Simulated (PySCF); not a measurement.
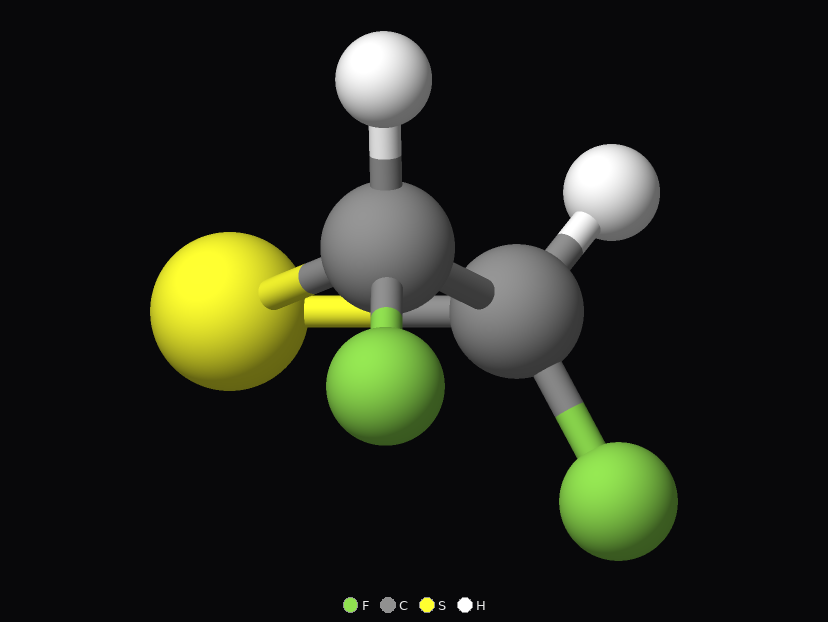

Simulated data, not a measurement (program: PySCF).

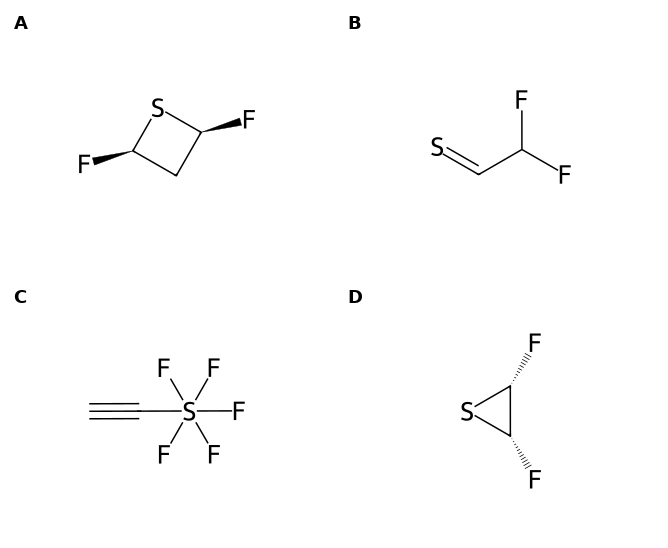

Which structural formula matches the 3D model?

Answer. D, `F[C@@H]1S[C@@H]1F`.

Cost: 4 timed runs behind this (inputs of 7 to 10 atoms) took 14 to 71 s of wall time each, on one thread (processor not recorded).
